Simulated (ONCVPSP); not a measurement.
# Pseudopotential generation for Ir: ONCV, LDA (Perdew-Wang 92)

Aim: build the potential from the settings below, then test how well it stands in for the atom: other configurations, scattering, ghost states and the plane-wave cutoff that it needs.

Program: ONCVPSP 4.0.1.1 (patched build). Reference atom: LDA (Perdew-Wang 92), scalar-relativistic, spherical and spin-unpolarised. All values are calculated.

## 1. The atom and the settings

The settings as typed:

- element: iridium (Ir, Z = 77)
- type: optimised norm-conserving Vanderbilt (ONCV)
- frozen core: [Kr] 4d10
- valence charge: 31
- reference configuration: 4f14 5s2 5p6 5d7 6s2
- partial waves: 5s+6s: rc 1.65 bohr, ncon 5, nbas 9, qcut 9.2 1/bohr, 2 projectors; 5p: rc 1.35 bohr, ncon 3, nbas 6, qcut 11.8 1/bohr, 2 projectors, debl 2.4 Ha; 5d: rc 1.55 bohr, ncon 3, nbas 6, qcut 5.8 1/bohr, 2 projectors, debl 2.4 Ha; 4f: rc 0.65 bohr, ncon 3, nbas 8, qcut 24.3 1/bohr, 2 projectors, debl 1.3 Ha
- local potential: polynomial inside 0.65 bohr (lpopt 5, dvloc0 1 Ha)
- core correction: Teter function, fcfact 2.5, rcfact 1.4

An earlier all-electron run gives the scale for the radii.

All-electron outer shells of the reference configuration (LDA (PZ), scalar-relativistic, ld1.x):

| shell | level (eV) | outermost node (bohr) | outermost maximum (bohr) |
| --- | --- | --- | --- |
| 4d | -290.88 | 0.21 | 0.42 |
| 5s | -98.30 | 0.50 | 0.89 |
| 4f | -62.55 | – | 0.39 |
| 5p | -54.92 | 0.54 | 1.01 |
| 5d | -7.36 | 0.59 | 1.31 |
| 6s | -6.59 | 1.17 | 2.38 |
| 6p | -1.35 | 1.39 | 3.43 |

## 2. The generation run

Contents of Ir.dat:

```
# ATOM AND REFERENCE CONFIGURATION
# atsym  z   nc   nv     iexc    psfile
  Ir 77.00    9    5  -001012      upf
#
#   n    l    f
    1    0    2.00
    2    0    2.00
    2    1    6.00
    3    0    2.00
    3    1    6.00
    3    2   10.00
    4    0    2.00
    4    1    6.00
    4    2   10.00
    4    3   14.00
    5    0    2.00
    5    1    6.00
    5    2    7.00
    6    0    2.00
#
# PSEUDOPOTENTIAL AND OPTIMIZATION
# lmax
    3
#
#   l,   rc,      ep,       ncon, nbas, qcut
    0    1.65    0.00    5    9    9.20
    1    1.35    0.00    3    6   11.80
    2    1.55    0.00    3    6    5.80
    3    0.65    0.00    3    8   24.30
#
# LOCAL POTENTIAL
# lloc, lpopt,  rc(5),   dvloc0
    4    5    0.65    1.00
#
# VANDERBILT-KLEINMAN-BYLANDER PROJECTORs
# l, nproj, debl
    0    2    1.00
    1    2    2.40
    2    2    2.40
    3    2    1.30
#
# MODEL CORE CHARGE
# icmod, fcfact, rcfact
    3    2.50    1.40
#
# LOG DERIVATIVE ANALYSIS
# epsh1, epsh2, depsh
   -5.00    5.00    0.04
#
# OUTPUT GRID
# rlmax, drl
    6.00    0.01
#
# TEST CONFIGURATIONS
# ncnf
    4
# nvcnf
#   n    l    f
    5
    4    3   14.00
    5    0    2.00
    5    1    6.00
    5    2    7.00
    6    0    1.00
#
    5
    4    3   14.00
    5    0    2.00
    5    1    6.00
    5    2    7.00
    6    0    0.00
#
    5
    4    3   14.00
    5    0    2.00
    5    1    6.00
    5    2    6.00
    6    0    0.00
#
    5
    4    3   14.00
    5    0    2.00
    5    1    6.00
    5    2    7.00
    6    0    1.50
#
```

The run is started by

```console
$ oncvpsp.x < Ir.dat > Ir.out
```

Output in Ir.out (without the consistency checks and plot data):

```text
ONCVPSP  (Optimized Norm-Conservinng Vanderbilt PSeudopotential)
scalar-relativistic version 4.0.1.1, modified

#   n    l    f        energy (Ha)
    1    0    2.00    -2.7957567E+03
    2    0    2.00    -4.8911782E+02
    2    1    6.00    -4.2505080E+02
    3    0    2.00    -1.1438594E+02
    3    1    6.00    -9.5657045E+01
    3    2   10.00    -7.5016426E+01
    4    0    2.00    -2.4377146E+01
    4    1    6.00    -1.8232964E+01
    4    2   10.00    -1.0689155E+01
    4    3   14.00    -2.2982629E+00
    5    0    2.00    -3.6123748E+00
    5    1    6.00    -2.0184380E+00
    5    2    7.00    -2.7031258E-01
    6    0    2.00    -2.4196379E-01

Reference configufation results
  iterations    25
  all-electron total energy (Ha)   -1.78174959D+04

Begin loop to  construct optimized pseudo wave functions
and semi-local pseudopoentials for all angular momenta

Calculating optimized projector #   1

 for l=   0

    Fraction of norm inside rc  0.967938
    Optimizing pswf for qcut=   9.21 a_B^-1,  ecut=  42.42 Ha
    Residual kinetic energy error=  7.71D-07 Ha

    Energy error per electron        Cutoff
         Ha          eV             Ha
         0.01000     0.27211       24.00
         0.00100     0.02721       29.92
         0.00010     0.00272       34.60
         0.00001     0.00027       38.29

Calculating optimized projector #   2

 for l=   0

    Fraction of norm inside rc  0.080854
    Optimizing pswf for qcut=   9.21 a_B^-1,  ecut=  42.42 Ha
    Residual kinetic energy error=  3.82D-07 Ha

    Energy error per electron        Cutoff
         Ha          eV             Ha
         0.01000     0.27211       19.53
         0.00100     0.02721       26.95
         0.00010     0.00272       32.77
         0.00001     0.00027       37.20

   Wellstate for l =  1  n =  6
     eigenvalue =   0.3816
     asymptotic potential =   0.8816
     half-point radius =  2.9763

Calculating optimized projector #   1

 for l=   1

    Fraction of norm inside rc  0.743788
    Optimizing pswf for qcut=  11.78 a_B^-1,  ecut=  69.44 Ha
    Residual kinetic energy error=  1.01D-07 Ha

    Energy error per electron        Cutoff
         Ha          eV             Ha
         0.01000     0.27211       33.30
         0.00100     0.02721       42.88
         0.00010     0.00272       50.86
         0.00001     0.00027       56.75

Calculating optimized projector #   2

 for l=   1

    Fraction of norm inside rc  0.078062
    Optimizing pswf for qcut=  11.78 a_B^-1,  ecut=  69.44 Ha
    Residual kinetic energy error=  3.42D-08 Ha

    Energy error per electron        Cutoff
         Ha          eV             Ha
         0.01000     0.27211       27.36
         0.00100     0.02721       38.71
         0.00010     0.00272       47.50
         0.00001     0.00027       54.74

   Wellstate for l =  2  n =  7
     eigenvalue =   2.1297
     asymptotic potential =   2.6297
     half-point radius =  3.8241

Calculating optimized projector #   1

 for l=   2

    Fraction of norm inside rc  0.490853
    Optimizing pswf for qcut=   5.80 a_B^-1,  ecut=  16.84 Ha
    Residual kinetic energy error=  1.12D-03 Ha

    Energy error per electron        Cutoff
         Ha          eV             Ha
         0.01000     0.27211       13.28
         0.00100     0.02721       17.12
         0.00010     0.00272       44.70
         0.00001     0.00027       68.45

Calculating optimized projector #   2

 for l=   2

    Fraction of norm inside rc  0.084294
    Optimizing pswf for qcut=   5.80 a_B^-1,  ecut=  16.84 Ha
    Residual kinetic energy error=  1.53D-03 Ha

    Energy error per electron        Cutoff
         Ha          eV             Ha
         0.01000     0.27211       13.60
         0.00100     0.02721       17.44
         0.00010     0.00272       28.54
         0.00001     0.00027       50.97

WARNING wellstate: negative energy specified for n= 5 l=  3
WARNING scattering state with energy  0.25000000
WARNING will be used for the first projector

   Wellstate for l =  3  n =  5
     eigenvalue =   0.2500
     asymptotic potential =   0.7500
     half-point radius = 12.1849

Calculating optimized projector #   1

 for l=   3

    Fraction of norm inside rc  0.738322
    Optimizing pswf for qcut=  24.32 a_B^-1,  ecut= 295.76 Ha
    Residual kinetic energy error=  6.89D-05 Ha

    Energy error per electron        Cutoff
         Ha          eV             Ha
         0.01000     0.27211      238.10
         0.00100     0.02721      266.11
         0.00010     0.00272      290.88
         0.00001     0.00027      892.13

Calculating optimized projector #   2

 for l=   3

    Fraction of norm inside rc  0.000132
    Optimizing pswf for qcut=  24.32 a_B^-1,  ecut= 295.76 Ha
    Residual kinetic energy error=  2.57D-08 Ha

    Energy error per electron        Cutoff
         Ha          eV             Ha
         0.01000     0.27211        2.12
         0.00100     0.02721      116.15
         0.00010     0.00272      177.96
         0.00001     0.00027      223.18

Construct Vanderbilt / Kleinmman-Bylander projectors

B matrix Hermiticity error, ll=   0
   1   2    5.5225E-04

  Orthonormal projector coefficients  3.0580E+01  2.2232E+00

B matrix Hermiticity error, ll=   1
   1   2    4.4008E-04

  Orthonormal projector coefficients  2.5541E+01  1.9987E+00

B matrix Hermiticity error, ll=   2
   1   2   -2.7651E-04

  Orthonormal projector coefficients  1.6348E+01  1.5279E+00

B matrix Hermiticity error, ll=   3
   1   2    5.3116E-05

  Orthonormal projector coefficients -4.8554E+01 -1.3571E+01

Model core correction analysis
  based on d2Exc/dn_idn_j

d2excae - all-electron derivatives

   -2.768977D-02   -1.122744D-02   -8.022238D-03   -3.228827D-03
   -8.644138D-04
   -1.122736D-02   -2.643337D-02   -2.334978D-02   -1.217832D-02
   -1.902379D-03
   -8.022190D-03   -2.334981D-02   -2.307197D-02   -1.494548D-02
   -2.940206D-03
   -3.228819D-03   -1.217837D-02   -1.494551D-02   -1.649646D-02
   -1.023502D-02
   -8.644147D-04   -1.902380D-03   -2.940147D-03   -1.023395D-02
   -2.133713D-02

d2excps - pseudofunction derivatives with no core correction

   -5.561750D-02   -1.677378D-02   -9.860877D-03   -3.516337D-03
   -1.391573D-03
   -1.677378D-02   -2.854372D-02   -2.549432D-02   -1.310956D-02
   -2.091098D-03
   -9.860856D-03   -2.549435D-02   -2.536713D-02   -1.593324D-02
   -3.084859D-03
   -3.516343D-03   -1.310963D-02   -1.593329D-02   -1.693943D-02
   -1.029302D-02
   -1.391588D-03   -2.091103D-03   -3.084804D-03   -1.029194D-02
   -2.135442D-02

rms 2nd derivative error    5.905546E-03

rmatch, rhocmatch    0.6243   55.9972

Teter function model core charge with specified parameters

d2excps - pseudofunction derivatives with core correction

   -4.455950D-02   -1.401216D-02   -8.495318D-03   -3.124769D-03
   -1.142238D-03
   -1.401212D-02   -2.594909D-02   -2.372872D-02   -1.254629D-02
   -1.905601D-03
   -8.495279D-03   -2.372871D-02   -2.409097D-02   -1.550893D-02
   -2.968364D-03
   -3.124765D-03   -1.254633D-02   -1.550897D-02   -1.679073D-02
   -1.025824D-02
   -1.142244D-03   -1.905599D-03   -2.968305D-03   -1.025717D-02
   -2.133955D-02

rms 2nd derivative error    3.482965E-03

Pseudoatom total energy -483.716029

Diagnostic tests using Vanderbilt-Kleinman-Bylander pseudopotentials
  1 or more projectors used as specified by nproj input data

   l    rcore       rmatch      e in        delta e   norm test  slope test

   0   1.6553017   1.7055602  -3.6123748   0.0000081   1.0002656   1.0002478
   0   1.6553017   1.7055602  -0.2419638   0.0000051   1.0000457   1.0000338

   1   1.3506593   1.3916682  -2.0184380   0.0000131   1.0002588   1.0003025
   1   1.3506593   1.3916682   0.3815620   0.0000513   1.0004417   1.0004417

   2   1.5591839   1.6065241  -0.2703126  -0.0000249   1.0000784   0.9999868
   2   1.5591839   1.6065241   2.1296874   0.0000180   1.0004302   1.0004302

   3   0.6510168   0.6707830  -2.2982629  -0.0002588   1.0006934   1.0005140
   3   0.6510168   0.6707830   0.2500000  -0.0002938   1.0011558   1.0011558

 Testing for bound ghosts
   n   l    E NL Schr. Eq   E Basis Diag.   E Cutoff

       0                      -26.454085    128.26  WARNING - GHOST(-)
   1   0       -3.612367       -3.612364    128.26
   2   0       -0.241959       -0.202491    128.26

       1                       -3.926302     84.91  WARNING - GHOST(-)
   2   1       -2.018425       -2.018297     84.91

   3   2       -0.270337       -0.263781     75.50

   4   3       -2.298522       -2.291168    917.13

 Testing for highly-localized positive-energy ghosts
       l    <radius>/rc     E Basis Diag.   E Cutoff

       2        0.847946       10.678817     75.50  WARNING - GHOST(+)

Test configuration 0

   n   l     f        eae           eps        diff
   1   0  2.0000-2795.75671994
   2   0  2.0000 -489.11781967
   2   1  6.0000 -425.05079746
   3   0  2.0000 -114.38593670
   3   1  6.0000  -95.65704526
   3   2 10.0000  -75.01642624
   4   0  2.0000  -24.37714647
   4   1  6.0000  -18.23296441
   4   2 10.0000  -10.68915483
   4   3 14.0000   -2.29826286   -2.29852171   -2.59D-04
   5   0  2.0000   -3.61237485   -3.61236677    8.08D-06
   5   1  6.0000   -2.01843801   -2.01842489    1.31D-05
   5   2  7.0000   -0.27031258   -0.27033747   -2.49D-05
   6   0  2.0000   -0.24196379   -0.24195873    5.06D-06

    Total energies and differences
      AE_ref= -1.78174959D+04  AE_tst= -1.78174959D+04  dif=  0.00D+00
      PS_ref= -4.83716029D+02  PS_tst= -4.83716029D+02  dif= -3.64D-12
      PSP excitation error=  3.64D-12

Test configuration 1

   n   l     f        eae           eps        diff
   1   0  2.0000-2796.06595495
   2   0  2.0000 -489.42475896
   2   1  6.0000 -425.35780450
   3   0  2.0000 -114.69331490
   3   1  6.0000  -95.96442441
   3   2 10.0000  -75.32360566
   4   0  2.0000  -24.68475077
   4   1  6.0000  -18.54055635
   4   2 10.0000  -10.99666975
   4   3 14.0000   -2.60579595   -2.60825379   -2.46D-03
   5   0  2.0000   -3.92038339   -3.92077616   -3.93D-04
   5   1  6.0000   -2.32715227   -2.32722863   -7.64D-05
   5   2  7.0000   -0.57273589   -0.57274500   -9.10D-06
   6   0  1.0000   -0.51113844   -0.51117404   -3.56D-05

    Total energies and differences
      AE_ref= -1.78174959D+04  AE_tst= -1.78171219D+04  dif=  3.74D-01
      PS_ref= -4.83716029D+02  PS_tst= -4.83341874D+02  dif=  3.74D-01
      PSP excitation error= -1.41D-04

Test configuration 2

   n   l     f        eae           eps        diff
   1   0  2.0000-2796.41503036
   2   0  2.0000 -489.77069566
   2   1  6.0000 -425.70384221
   3   0  2.0000 -115.03952701
   3   1  6.0000  -96.31063823
   3   2 10.0000  -75.66959615
   4   0  2.0000  -25.03109912
   4   1  6.0000  -18.88687292
   4   2 10.0000  -11.34286169
   4   3 14.0000   -2.95188843   -2.95720358   -5.32D-03
   5   0  2.0000   -4.26612669   -4.26709050   -9.64D-04
   5   1  6.0000   -2.67292577   -2.67314556   -2.20D-04
   5   2  7.0000   -0.90804866   -0.90805390   -5.24D-06

    Total energies and differences
      AE_ref= -1.78174959D+04  AE_tst= -1.78164662D+04  dif=  1.03D+00
      PS_ref= -4.83716029D+02  PS_tst= -4.82685877D+02  dif=  1.03D+00
      PSP excitation error= -4.29D-04

Test configuration 3

   n   l     f        eae           eps        diff
   1   0  2.0000-2796.93687982
   2   0  2.0000 -490.29433383
   2   1  6.0000 -426.22746969
   3   0  2.0000 -115.56050609
   3   1  6.0000  -96.83161825
   3   2 10.0000  -76.19108913
   4   0  2.0000  -25.55086473
   4   1  6.0000  -19.40656452
   4   2 10.0000  -11.86248938
   4   3 14.0000   -3.47051187   -3.47289473   -2.38D-03
   5   0  2.0000   -4.77608370   -4.77673806   -6.54D-04
   5   1  6.0000   -3.17335522   -3.17349844   -1.43D-04
   5   2  6.0000   -1.36676075   -1.36675826    2.50D-06

    Total energies and differences
      AE_ref= -1.78174959D+04  AE_tst= -1.78153327D+04  dif=  2.16D+00
      PS_ref= -4.83716029D+02  PS_tst= -4.81552131D+02  dif=  2.16D+00
      PSP excitation error= -6.62D-04

Test configuration 4

   n   l     f        eae           eps        diff
   1   0  2.0000-2795.90577047
   2   0  2.0000 -489.26582555
   2   1  6.0000 -425.19883324
   3   0  2.0000 -114.53417862
   3   1  6.0000  -95.80528757
   3   2 10.0000  -75.16457209
   4   0  2.0000  -24.52551049
   4   1  6.0000  -18.38132447
   4   2 10.0000  -10.83748203
   4   3 14.0000   -2.44661235   -2.44788940   -1.28D-03
   5   0  2.0000   -3.76105305   -3.76122519   -1.72D-04
   5   1  6.0000   -2.16754110   -2.16756672   -2.56D-05
   5   2  7.0000   -0.41679051   -0.41680651   -1.60D-05
   6   0  1.5000   -0.37294199   -0.37295229   -1.03D-05

    Total energies and differences
      AE_ref= -1.78174959D+04  AE_tst= -1.78173426D+04  dif=  1.53D-01
      PS_ref= -4.83716029D+02  PS_tst= -4.83562635D+02  dif=  1.53D-01
      PSP excitation error= -5.51D-05
```

It took 7.7 s on 1 thread of Neoverse-N1, shared host.

The projector energies used in the f channel were -2.298, 0.250 Ha; the program set a typed value aside.

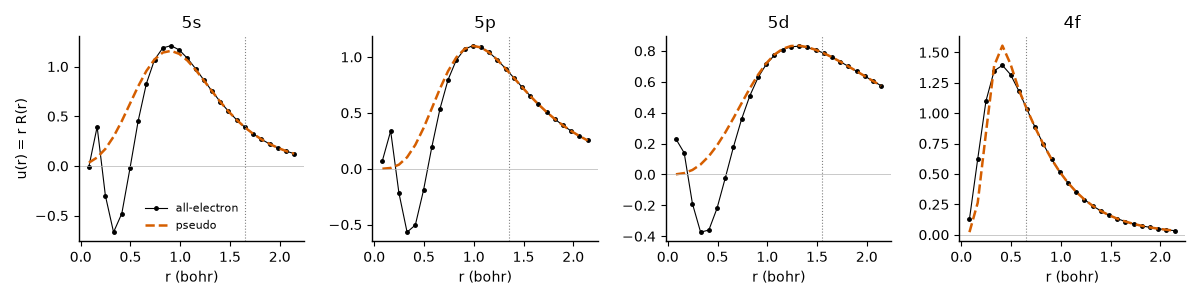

All-electron and pseudo partial waves (5s, 5p, 5d, 4f), with the matching radii dotted. The curves join 26 sampled radii, too few to resolve the innermost nodes.

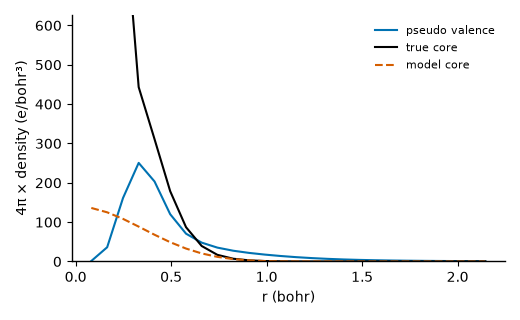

Valence density, true core and model core. The true core is left out near the nucleus, where the program caps it.

## 3. Transferability, from the output's test configurations

The tests as a table, with energies relative to 4f14 5s2 5p6 5d7 6s2.

| valence configuration | charge | ΔE all-electron (eV) | error AE − PS (meV) |
| --- | --- | --- | --- |
| 4f14 5s2 5p6 5d7 6s1 | +1 | 10.177 | -3.8 |
| 4f14 5s2 5p6 5d7 6s0 | +2 | 28.020 | -12 |
| 4f14 5s2 5p6 5d6 6s0 | +3 | 58.865 | -18 |
| 4f14 5s2 5p6 5d7 6s1.5 | +0.5 | 4.173 | -1.5 |

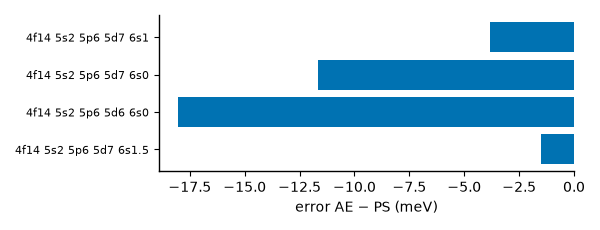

Error of the potential in each test configuration.

## 4. Scattering by logarithmic derivatives

Taken from the files of the generation run. The phase is arctan(r·R′/R) of the radial function R, unwrapped, with energies in Ha. A pole is an energy at which the radial function vanishes at the test radius. The pseudo phase is shifted by a multiple of π to meet the all-electron one at the reference energy. Levels narrower than the energy grid can be missing from the poles. The last column is the largest difference on the grid between −0.5 and +0.5 Ha.

| channel | radius (bohr) | reference (Ha) | poles AE | poles PS | window around the reference with phases within 0.05 rad (Ha) | largest difference near zero (rad) |
| --- | --- | --- | --- | --- | --- | --- |
| s | 1.68 | -0.24 | -3.29 | -3.29 | the whole range | 0.000 |
| p | 1.37 | -2.02 | 0.14 | -3.93, 0.14 | above -3.9 | 0.000 |
| d | 1.58 | -0.27 | 1.78 | 1.78 | the whole range | 0.000 |
| f | 0.66 | -2.30 | 2.80 | 2.80 | the whole range | 0.000 |

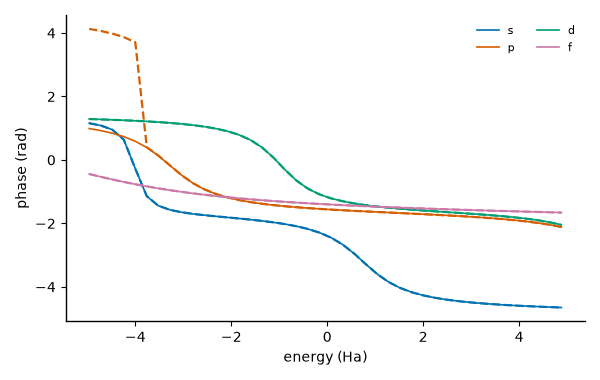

All-electron (solid) and pseudo (dashed) phases against energy.

## 5. Plane-wave cutoff and ghosts

Read off the output, the cutoffs (Ha) at which the residual kinetic energy of the hardest occupied pseudo-wave falls to 1 and 0.1 mHa per electron: 266 Ha and 291 Ha.

The program's own ghost test: GHOST(-) flagged for s at -719.9 eV, p at -106.8 eV; GHOST(+) flagged for d at 290.6 eV.

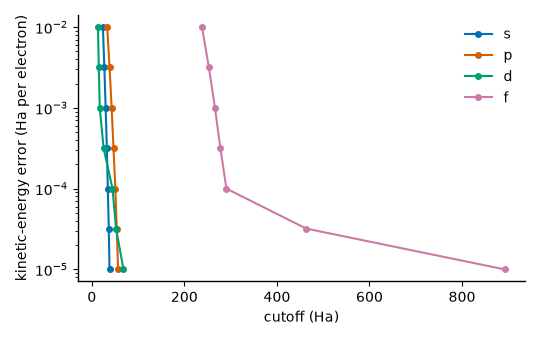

Convergence profile of the first projector's wave in each channel.

## 6. Results

| quantity | value |
| --- | --- |
| cutoffs for 1 and 0.1 mHa per electron, occupied waves | 266 Ha and 291 Ha |
| bound ghosts | s at -719.85 eV, p at -106.84 eV |
| GHOST(+) flags | d at 291 eV |
| largest test error (AE − PS) | -18 meV, for 4f14 5s2 5p6 5d6 6s0 |
| largest phase difference near zero energy, channels read | 0.000 rad |
| rms error of d²Exc/dn², without and with the model core | 5.91 and 3.48 mHa |
| projector energies reset by the program | f: -2.298, 0.250 Ha |

It has a bound ghost (s, p), a state that the atom doesn't have, and that rules the file out. By total energies transferability is good: the largest error is 18 meV on 58.9 eV, for 4f14 5s2 5p6 5d6 6s0. Atomic tests can pass in spite of a ghost, since they solve only for the levels asked. It counts as very hard, with 266 Ha needed at the looser tolerance. At the looser tolerance the 4f wave is the slowest; 5p needs 43 Ha. Near zero energy the phases of the channels with partial waves agree within 0.001 rad. The pseudo curves have a pole with no partner nearby in the atom's: p at -3.93 Ha. The program also flags highly localised states, GHOST(+) (d). All of this concerns the isolated atom, not yet a solid.
